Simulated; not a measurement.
# Mg3Sb2 (antiLa2O3): bands and what follows from them, part 2 of 2

Aim: the bands of Mg3Sb2 (antiLa2O3) near the Fermi level, with what follows from them: effective masses and transport coefficients.

DFT r²SCAN, scalar-relativistic, plane waves, PAW. The steps go on from the part before.

## Step 4: Levels about the band edges

Input file input.yaml:

```yaml
crystal:
  lattice:
    - [4.5759705415, 0.0, 0.0]
    - [-2.2879852708, 3.9629067359, 0.0]
    - [0.0, 0.0, 7.2630942214]
  atoms:
    - { symbol: Sb, position: [0.3333333333, 0.6666666667, 0.2290779916] }
    - { symbol: Sb, position: [0.6666666667, 0.3333333333, 0.7709220084] }
    - { symbol: Mg, position: [0.0, 0.0, 0.0] }
    - { symbol: Mg, position: [0.3333333333, 0.6666666667, 0.6338616303] }
    - { symbol: Mg, position: [0.6666666667, 0.3333333333, 0.3661383697] }
basis:
  ecutwfc: 500
  ecutrho_ratio: 4
kpoints:
  mp_grid: { grid: [8, 8, 4] }
hamiltonian:
  xc: r2scan
scf:
  occupations: { method: gaussian, width: 0.05 }
output:
  forces: true
  stress: true
  eigenvalues: true
  eigenstates:
    kpoints:
      - [0.0, 0.0, 0.0]
      - [0.00873946, -0.00436973, 0.0]
      - [-0.00873946, 0.00436973, 0.0]
      - [0.0, 0.007568594, 0.0]
      - [0.0, -0.007568594, 0.0]
      - [0.0, 0.0, 0.013871488]
      - [0.0, 0.0, -0.013871488]
      - [0.006179731, 0.002261939, 0.0]
      - [-0.006179731, -0.002261939, 0.0]
      - [0.006179731, -0.003089866, 0.009808623]
      - [-0.006179731, 0.003089866, -0.009808623]
      - [0.0, 0.005351804, 0.009808623]
      - [0.0, -0.005351804, -0.009808623]
      - [0.00504573, 0.001846865, 0.008008707]
      - [-0.00504573, -0.001846865, -0.008008707]
      - [-6.013e-06, 0.422561097, 0.34045532]
      - [0.008733447, 0.418191367, 0.34045532]
      - [-0.008745473, 0.426930827, 0.34045532]
      - [-6.013e-06, 0.430129691, 0.34045532]
      - [-6.013e-06, 0.414992502, 0.34045532]
      - [-6.013e-06, 0.422561097, 0.354326808]
      - [-6.013e-06, 0.422561097, 0.326583832]
      - [0.006173719, 0.424823035, 0.34045532]
      - [-0.006185744, 0.420299158, 0.34045532]
      - [0.006173719, 0.419471231, 0.350263943]
      - [-0.006185744, 0.425650962, 0.330646696]
      - [-6.013e-06, 0.427912901, 0.350263943]
      - [-6.013e-06, 0.417209292, 0.330646696]
      - [0.005039717, 0.424407962, 0.348464027]
      - [-0.005051742, 0.420714232, 0.332446612]
    de_dk: true
    e_range: [-0.963117496663, 0.8348182748921]
```

Run with:

```sh
dft run input.yaml --threads 8 --pin off --max-ram 15360MiB --backend cpu --events-out ev --progress --plain --runs-dir out
```

Output:

```text
Warning: RAYON_NUM_THREADS=8 ignored (pool sized by the plan → 8); use --threads N
Engine: dft, aarch64-unknown-linux-gnu
Pseudopotentials: kind: paw
Pseudopotential: Sb, paw, valence charge 15, recommended cutoff 500 eV (meta_gga), Sb.paw
Pseudopotential: Mg, paw, valence charge 10, recommended cutoff 500 eV (meta_gga), Mg.paw
Functional definition: r2SCAN
  parameter k0 = 0.174
  parameter k1 = 0.065
  parameter a1 = 4.9479
  exchange = r2scan_x(k0 = k0, k1 = k1, a1 = a1)
  correlation = r2scan_c
Crystal: 5 atoms, lattice volume = 131.710 Å³
Basis set: ecut = 500 eV, 3393 PW (Γ), exchange–correlation on 144×144×216 points (64 copies of the dense FFT grid, shifted against one another)
Bands: 36, of which v1, the nominal top of the filled ones, is band 30 counted from 1 (29 counted from 0)
Symmetry: 12 space group operations
Space group: P-3m1 (ITA 164), of the structure as read, at distance tolerance 5.1e-5 Å
k-points: 35 of 256
Non-local potential: Sb, projectors of the file, l = 0: 2, l = 1: 2, l = 2: 2, l = 3: 2
Non-local potential: Mg, projectors of the file, l = 0: 3, l = 1: 2, l = 2: 1
PAW form: soft (Blöchl's): semilocal exchange-correlation on the pseudo side does not see the compensation charge
PAW frozen core: Sb, regenerated for the run's functional (the file was generated under x = pbe(κ = 0.804, μ = 0.2195149727645171), c = pbe(β = 0.06672455060314922))
PAW frozen core: Mg, regenerated for the run's functional (the file was generated under x = pbe(κ = 0.804, μ = 0.2195149727645171), c = pbe(β = 0.06672455060314922))
PAW one-centre angular grid: Sb, 590 points (default); XC on 160 Gauss nodes
PAW one-centre angular grid: Mg, 302 points (default); XC on 224 Gauss nodes
Initial density: superposition of atomic densities (neutral atoms: chi_scale 0, normalization atom), corrected by the library's trained network
Initial wavefunctions: pseudopotential atomic-orbital guess
Functional: x = r2scan, c = r2scan; τ floored in thin density (d = 2e-4 eV/Å³)
SCF iter   1: F=—  HF=-18779.886796 eV  |F-HF|=—  |Δ(HF+E_count)|=         —  Δρ=5.97e-3  dr2=2.34e-2  dr2_τ=6.18e-3  ethr=1.77e-3  ⟨swp⟩=8.5  Hψ=5644  notcnv=0  defer=1
preconditioner: auto → Resta (q_TF=auto, 2.393 Å⁻¹)  ε∞=3.8  [insulator: Δε(μ)=0.659 eV  Ē_g=7.734 eV  σ=0.050 eV  W_gap=1.00  n_scr=34 (ndim 8)  ℏωp=12.9 eV  f_vac=0.025  D(μ)=0.00/eV (n_scr^D=0)  ε∞_Penn≈3.8]
SCF iter   2: F=—  HF=-18779.948257 eV  |F-HF|=—  |Δ(HF+E_count)|=   6.15e-2  Δρ=2.88e-3  dr2=9.21e-3  dr2_τ=1.35e-4  ethr=3.90e-5  ⟨swp⟩=2.0  Hψ=2745  notcnv=0  defer=55
SCF iter   3: F=—  HF=-18779.949907 eV  |F-HF|=—  |Δ(HF+E_count)|=   1.65e-3  Δρ=7.96e-4  dr2=1.19e-3  dr2_τ=2.73e-5  ethr=1.54e-5  ⟨swp⟩=3.0  Hψ=2071  notcnv=0  defer=55
SCF iter   4: F=—  HF=-18779.950169 eV  |F-HF|=—  |Δ(HF+E_count)|=   2.61e-4  Δρ=1.57e-4  dr2=5.93e-5  dr2_τ=4.95e-7  ethr=1.98e-6  ⟨swp⟩=2.0  Hψ=1469  notcnv=0  defer=55
SCF iter   5: F=—  HF=-18779.950186 eV  |F-HF|=—  |Δ(HF+E_count)|=   1.73e-5  Δρ=4.45e-5  dr2=6.44e-6  dr2_τ=1.40e-7  ethr=9.88e-8  ⟨swp⟩=2.0  Hψ=1485  notcnv=0  defer=55
SCF iter   6: F=—  HF=-18779.950185 eV  |F-HF|=—  |Δ(HF+E_count)|=   1.12e-6  Δρ=1.45e-5  dr2=4.02e-7  dr2_τ=1.04e-8  ethr=1.07e-8  ⟨swp⟩=2.0  Hψ=2150  notcnv=0  defer=55
SCF iter   7: F=—  HF=-18779.950190 eV  |F-HF|=—  |Δ(HF+E_count)|=   5.56e-6  Δρ=5.08e-6  dr2=4.85e-8  dr2_τ=1.69e-9  ethr=6.70e-10  ⟨swp⟩=2.0  Hψ=1835  notcnv=0  defer=55
SCF iter   8: F=—  HF=-18779.950190 eV  |F-HF|=—  |Δ(HF+E_count)|=   3.02e-8  Δρ=1.07e-6  dr2=1.53e-9  dr2_τ=8.03e-11  ethr=8.09e-11  ⟨swp⟩=2.0  Hψ=1835  notcnv=0  defer=55
SCF iter   9: F=—  HF=-18779.950190 eV  |F-HF|=—  |Δ(HF+E_count)|=   1.11e-9  Δρ=1.98e-7  dr2=6.00e-11  dr2_τ=6.41e-13  ethr=2.56e-12  ⟨swp⟩=2.0  Hψ=2150  notcnv=0  defer=55
SCF iter  10: F=-18779.950190 eV  HF=-18779.950190 eV  |F-HF|=3.64e-12  |Δ(HF+E_count)|=  3.64e-12  Δρ=6.14e-8  dr2=3.85e-12  dr2_τ=1.07e-13  ethr=1.00e-12  ⟨swp⟩=11.9  Hψ=7258  notcnv=0
SCF 1 converged in 10 iterations: F = -18779.950190 eV  dr2 = 3.85e-12
NSCF: frozen V_eff on 30 k-points
SCF converged after 10 iterations
Free energy (F): -18779.950190 eV
Harris-Foulkes:  -18779.950190 eV  (|F-HF|=3.64e-12)
Internal energy: -18779.950190 eV  (E = F + TS)
E sigma→0 (E₀):  -18779.950190 eV
Fermi energy:    7.497953 eV
--- Per-component energies (eV) ---
  E_band       = -1496.673070
  E_kinetic    = 640.253578
  E_local      = -8331.282061  (includes V_loc(G=0)·N_el)
  E_nonlocal   = 1015.561957
  E_hartree    = 3316.777573
  E_xc         = -336.073498
  E_vxc        = -323.247365  (∫ρ·V_xc dr)
  E_paw        = -10097.349828  (= ΣΔE_a)
  E_vpaw       = -1152.845583  (= ΣTr[D̂ρ^β])
  E_aug_tail   = -0.000006  (compensation charges beyond the density's cutoff)
  E_vtau       = 21.331214  (kinetic-family band-sum trace: ∫τ·v_τ [+ j·A + Jᵃ·Aᵃ] dr)
  E_ewald      = -4988.771356
  E_core_change = 0.933449  (= ΣΔE_core)
  E_smearing   = -0.000000  (= −TS)
  E_closure    = 0.000000  (closes the sum)
  Σ components = -18779.950190   (vs F -18779.950190, Δ=0.00e0)
--- Forces (eV/Å), atoms counted from 1 ---
  atom   1  Sb     0.00000000     0.00000000     0.00038741
  atom   2  Sb    -0.00000000    -0.00000000    -0.00038741
  atom   3  Mg     0.00000000    -0.00000000     0.00000000
  atom   4  Mg    -0.00000000    -0.00000000    -0.00709312
  atom   5  Mg     0.00000000     0.00000000     0.00709312
  max |Σ_I F_I| component: 9.25e-18 eV/Å
--- Stress (GPa, compression-positive) ---
       -0.266520       0.000000      -0.000000
        0.000000      -0.266520       0.000000
       -0.000000       0.000000      -0.301235
  P = ⅓ Tr σ = -0.2781 GPa (-2.781 kbar)
--- Band table (eV; the first three rows and the last of 35) ---
  k-point 0: bands = ["-72.9009", "-72.0757", "-72.0748", "-37.9988", "-37.9924", "-37.9924", "-37.1776", "-37.1776", "-37.1775", "-37.1724", "-37.1724", "-37.1720", "-21.6978", "-21.6978", "-21.6976", "-21.6976", "-21.6903", "-21.6902", "-21.6736", "-21.6736", "-21.6706", "-21.6706", "-3.5139", "-2.2263", "2.1529", "6.0058", "6.0058", "6.7316", "6.7316", "7.1348", "8.9181", "8.9356", "10.5879", "10.5879", "11.4196", "11.6200"]
  k-point 1: bands = ["-72.9009", "-72.0757", "-72.0747", "-37.9988", "-37.9924", "-37.9924", "-37.1776", "-37.1776", "-37.1775", "-37.1724", "-37.1724", "-37.1720", "-21.6981", "-21.6981", "-21.6973", "-21.6973", "-21.6903", "-21.6902", "-21.6736", "-21.6736", "-21.6706", "-21.6706", "-3.3780", "-2.4884", "2.7227", "5.8651", "6.1031", "6.1031", "6.6215", "6.6215", "9.0999", "9.6427", "10.3585", "10.3585", "11.3924", "11.3924"]
  k-point 2: bands = ["-72.9009", "-72.0757", "-72.0747", "-37.9988", "-37.9924", "-37.9924", "-37.1776", "-37.1776", "-37.1775", "-37.1724", "-37.1724", "-37.1720", "-21.6982", "-21.6982", "-21.6971", "-21.6971", "-21.6903", "-21.6902", "-21.6736", "-21.6736", "-21.6706", "-21.6706", "-3.0642", "-2.9142", "4.0608", "4.1622", "6.3164", "6.3164", "6.3938", "6.3938", "9.4463", "9.6146", "10.2419", "10.2419", "11.0929", "11.0929"]
  k-point 34: bands = ["-72.9009", "-72.0753", "-72.0752", "-37.9988", "-37.9925", "-37.9925", "-37.1787", "-37.1785", "-37.1785", "-37.1718", "-37.1713", "-37.1713", "-21.6985", "-21.6978", "-21.6975", "-21.6966", "-21.6887", "-21.6885", "-21.6725", "-21.6715", "-21.6715", "-21.6702", "-2.0356", "-2.0244", "2.5939", "2.7418", "3.4763", "3.9235", "6.0402", "6.0882", "9.2458", "9.2661", "10.2833", "10.3046", "11.5876", "11.8329"]
```

Wall time 4.1 s (8 threads of Arm Neoverse V2, shared host); peak memory 0.94 GiB.

This gives: volume 26.342 Å³/atom, pressure -0.28 GPa, mesh gap 0.73 eV.

## Step 5: Masses at the band edges

Effective masses from the curvatures, in electron masses (holes for the valence edge):

```
      edge  band from the edge  degeneracy     x     y     z  [110]  [111]
   valence                   1           1  1.13  1.13  0.08   1.13   0.22
conduction                   1           1  0.13  0.48  0.19   0.21   0.21
```

The edges lie at k = (0.00, 0.00, 0.00) and (0.00, 0.42, 0.34).

## Step 6: States of the whole zone by energy, transport at constant relaxation time

Input file input.yaml:

```yaml
crystal:
  lattice:
    - [4.5759705415, 0.0, 0.0]
    - [-2.2879852708, 3.9629067359, 0.0]
    - [0.0, 0.0, 7.2630942214]
  atoms:
    - { symbol: Sb, position: [0.3333333333, 0.6666666667, 0.2290779916] }
    - { symbol: Sb, position: [0.6666666667, 0.3333333333, 0.7709220084] }
    - { symbol: Mg, position: [0.0, 0.0, 0.0] }
    - { symbol: Mg, position: [0.3333333333, 0.6666666667, 0.6338616303] }
    - { symbol: Mg, position: [0.6666666667, 0.3333333333, 0.3661383697] }
basis:
  ecutwfc: 500
  ecutrho_ratio: 4
kpoints:
  mp_grid: { grid: [8, 8, 4] }
hamiltonian:
  xc: r2scan
scf:
  occupations: { method: gaussian, width: 0.05 }
output:
  forces: true
  stress: true
  eigenvalues: true
  states_by_energy: { minimum_broadening: 0.05 }
```

Run with:

```sh
dft run input.yaml --threads 8 --pin off --max-ram 15360MiB --backend cpu --events-out ev --progress --plain --runs-dir out
```

Output:

```text
Warning: RAYON_NUM_THREADS=8 ignored (pool sized by the plan → 8); use --threads N
[... 10 set-up lines as earlier in the session ...]
Crystal: 5 atoms, lattice volume = 131.710 Å³
Basis set: ecut = 500 eV, 3393 PW (Γ), exchange–correlation on 144×144×216 points (64 copies of the dense FFT grid, shifted against one another)
Bands: 36, of which v1, the nominal top of the filled ones, is band 30 counted from 1 (29 counted from 0)
[... 2 set-up lines as earlier in the session ...]
k-points: 35 of 256
[... 10 set-up lines as earlier in the session ...]
SCF iter   1: F=—  HF=-18779.886796 eV  |F-HF|=—  |Δ(HF+E_count)|=         —  Δρ=5.97e-3  dr2=2.34e-2  dr2_τ=6.18e-3  ethr=1.77e-3  ⟨swp⟩=8.5  Hψ=5644  notcnv=0  defer=1
preconditioner: auto → Resta (q_TF=auto, 2.393 Å⁻¹)  ε∞=3.8  [insulator: Δε(μ)=0.659 eV  Ē_g=7.734 eV  σ=0.050 eV  W_gap=1.00  n_scr=34 (ndim 8)  ℏωp=12.9 eV  f_vac=0.025  D(μ)=0.00/eV (n_scr^D=0)  ε∞_Penn≈3.8]
SCF iter   2: F=—  HF=-18779.948257 eV  |F-HF|=—  |Δ(HF+E_count)|=   6.15e-2  Δρ=2.88e-3  dr2=9.21e-3  dr2_τ=1.35e-4  ethr=3.90e-5  ⟨swp⟩=2.0  Hψ=2745  notcnv=0  defer=55
SCF iter   3: F=—  HF=-18779.949907 eV  |F-HF|=—  |Δ(HF+E_count)|=   1.65e-3  Δρ=7.96e-4  dr2=1.19e-3  dr2_τ=2.73e-5  ethr=1.54e-5  ⟨swp⟩=3.0  Hψ=2071  notcnv=0  defer=55
SCF iter   4: F=—  HF=-18779.950169 eV  |F-HF|=—  |Δ(HF+E_count)|=   2.61e-4  Δρ=1.57e-4  dr2=5.93e-5  dr2_τ=4.95e-7  ethr=1.98e-6  ⟨swp⟩=2.0  Hψ=1469  notcnv=0  defer=55
SCF iter   5: F=—  HF=-18779.950190 eV  |F-HF|=—  |Δ(HF+E_count)|=   2.12e-5  Δρ=4.45e-5  dr2=6.44e-6  dr2_τ=1.40e-7  ethr=9.88e-8  ⟨swp⟩=2.0  Hψ=1485  notcnv=0  defer=55
SCF iter   6: F=—  HF=-18779.950190 eV  |F-HF|=—  |Δ(HF+E_count)|=   2.83e-7  Δρ=1.45e-5  dr2=4.02e-7  dr2_τ=1.04e-8  ethr=1.07e-8  ⟨swp⟩=2.0  Hψ=2150  notcnv=0  defer=55
SCF iter   7: F=-18779.950190 eV  HF=-18779.950190 eV  |F-HF|=1.43e-8  |Δ(HF+E_count)|=   2.41e-7  Δρ=5.01e-6  dr2=4.74e-8  dr2_τ=1.62e-9  ethr=1.67e-10  ⟨swp⟩=10.8  Hψ=5923  notcnv=0
SCF 1 converged in 7 iterations: F = -18779.950190 eV  dr2 = 4.74e-8
NSCF: frozen V_eff on 8 k-points
SCF converged after 7 iterations
Free energy (F): -18779.950190 eV
Harris-Foulkes:  -18779.950190 eV  (|F-HF|=1.43e-8)
Internal energy: -18779.950190 eV  (E = F + TS)
E sigma→0 (E₀):  -18779.950190 eV
Fermi energy:    7.497991 eV
--- Per-component energies (eV) ---
  E_band       = -1496.675371
  E_kinetic    = 640.252824
  E_local      = -8331.282362  (includes V_loc(G=0)·N_el)
  E_nonlocal   = 1015.562658
  E_hartree    = 3316.777730
  E_xc         = -336.073212
  E_vxc        = -323.246870  (∫ρ·V_xc dr)
  E_paw        = -10097.349917  (= ΣΔE_a)
  E_vpaw       = -1152.847163  (= ΣTr[D̂ρ^β])
  E_aug_tail   = -0.000006  (compensation charges beyond the density's cutoff)
  E_vtau       = 21.331121  (kinetic-family band-sum trace: ∫τ·v_τ [+ j·A + Jᵃ·Aᵃ] dr)
  E_ewald      = -4988.771356
  E_core_change = 0.933449  (= ΣΔE_core)
  E_smearing   = -0.000000  (= −TS)
  E_closure    = 0.000000  (closes the sum)
  Σ components = -18779.950190   (vs F -18779.950190, Δ=0.00e0)
--- Forces (eV/Å), atoms counted from 1 ---
  atom   1  Sb     0.00000000     0.00000000     0.00042326
  atom   2  Sb    -0.00000000    -0.00000000    -0.00042326
  atom   3  Mg     0.00000000     0.00000000     0.00000000
  atom   4  Mg    -0.00000000     0.00000000    -0.00707296
  atom   5  Mg     0.00000000    -0.00000000     0.00707296
  max |Σ_I F_I| component: 1.39e-17 eV/Å
--- Stress (GPa, compression-positive) ---
       -0.266819       0.000000      -0.000000
        0.000000      -0.266819       0.000000
       -0.000000       0.000000      -0.301350
  P = ⅓ Tr σ = -0.2783 GPa (-2.783 kbar)
--- Band table (eV; the first three rows and the last of 35) ---
  k-point 0: bands = ["-72.9012", "-72.0758", "-72.0749", "-37.9992", "-37.9927", "-37.9927", "-37.1777", "-37.1777", "-37.1776", "-37.1725", "-37.1725", "-37.1721", "-21.6978", "-21.6978", "-21.6975", "-21.6975", "-21.6902", "-21.6902", "-21.6735", "-21.6735", "-21.6705", "-21.6705", "-3.5139", "-2.2262", "2.1530", "6.0058", "6.0058", "6.7316", "6.7316", "7.1349", "8.9181", "8.9357", "10.5879", "10.5879", "11.4196", "11.6200"]
  k-point 1: bands = ["-72.9012", "-72.0758", "-72.0748", "-37.9991", "-37.9927", "-37.9927", "-37.1777", "-37.1777", "-37.1776", "-37.1725", "-37.1725", "-37.1721", "-21.6980", "-21.6980", "-21.6972", "-21.6972", "-21.6902", "-21.6901", "-21.6735", "-21.6735", "-21.6705", "-21.6705", "-3.3779", "-2.4883", "2.7227", "5.8652", "6.1031", "6.1031", "6.6215", "6.6215", "9.1000", "9.6428", "10.3586", "10.3586", "11.3924", "11.3924"]
  k-point 2: bands = ["-72.9012", "-72.0758", "-72.0748", "-37.9991", "-37.9927", "-37.9927", "-37.1777", "-37.1777", "-37.1776", "-37.1725", "-37.1725", "-37.1721", "-21.6982", "-21.6982", "-21.6971", "-21.6971", "-21.6903", "-21.6901", "-21.6736", "-21.6736", "-21.6705", "-21.6705", "-3.0641", "-2.9141", "4.0609", "4.1622", "6.3165", "6.3165", "6.3938", "6.3938", "9.4464", "9.6147", "10.2419", "10.2419", "11.0930", "11.0930"]
  k-point 34: bands = ["-72.9012", "-72.0754", "-72.0753", "-37.9991", "-37.9929", "-37.9928", "-37.1788", "-37.1786", "-37.1786", "-37.1719", "-37.1715", "-37.1714", "-21.6984", "-21.6977", "-21.6974", "-21.6965", "-21.6887", "-21.6884", "-21.6725", "-21.6714", "-21.6714", "-21.6701", "-2.0356", "-2.0243", "2.5939", "2.7419", "3.4763", "3.9236", "6.0402", "6.0883", "9.2458", "9.2661", "10.2833", "10.3046", "11.5876", "11.8330"]
```

Run time: 1.9 min. Hardware: 8 threads of Arm Neoverse V2, shared host; peak memory 1.8 GiB.

Read off: volume 26.342 Å³/atom, pressure -0.28 GPa, gap on the mesh 0.73 eV.

A script then sums the file of states by energy over Fermi windows, for rigid-band transport at a constant relaxation time τ. Negative carriers are holes, and the chemical potential counts from the run's Fermi level:

```
T (K)  electrons added (10¹⁹ cm⁻³)  chemical potential (eV)  σ/τ xx (10²⁰/Ω m s)  Seebeck xx (μV/K)  Seebeck zz (μV/K)  Lorenz xx (10⁻⁸ V²/K²)
  600                            1                    0.135               0.0111               -397               -380                    2.05
  600                           -1                   -0.314               0.0026                329                286                    2.46
  600                           10                    0.273                0.109               -212               -191                    2.11
  600                          -10                   -0.480               0.0267                159                112                    2.52
  600                          100                    0.520                0.987                -80                -54                    2.12
  600                         -100                   -0.799                0.294                 98                 48                    2.53
  900                            1                    0.031               0.0111               -447               -375                    3.08
  900                           -1                   -0.233              0.00315                270                315                   16.75
  900                           10                    0.220                0.105               -268               -238                    1.95
  900                          -10                   -0.441               0.0273                232                159                    3.10
  900                          100                    0.504                0.954               -107                -81                    1.88
  900                         -100                   -0.776                0.298                134                 77                    2.53
```

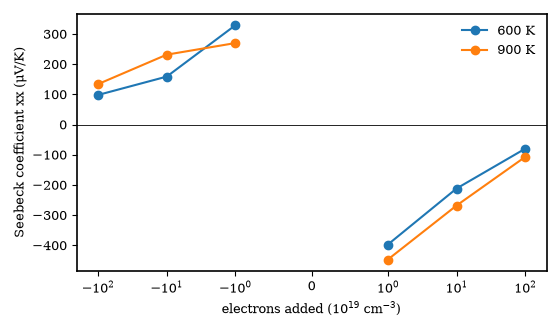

Seebeck coefficient against doping.

## Step 7: Results

This closing draws on all 2 parts.

```
                          quantity                                                   value
   mass at the valence edge, x y z                                          1.13 1.13 0.08
mass at the conduction edge, x y z                                          0.13 0.48 0.19
             largest S²σ/τ along x  at 900 K with 100 × 10¹⁹ cm⁻³ electrons, S = -107 μV/K
```

Electrons are lighter than the top holes: the harmonic means over x, y and z are 0.20 and 0.22. Among the cases computed, S²σ/τ along x is largest at 900 K for electron doping of 100 × 10¹⁹ cm⁻³. That is the edge of the range tried, not a located peak. The gap is the Kohn–Sham one, unshifted (where it is too small, thermally excited carriers are overstated).
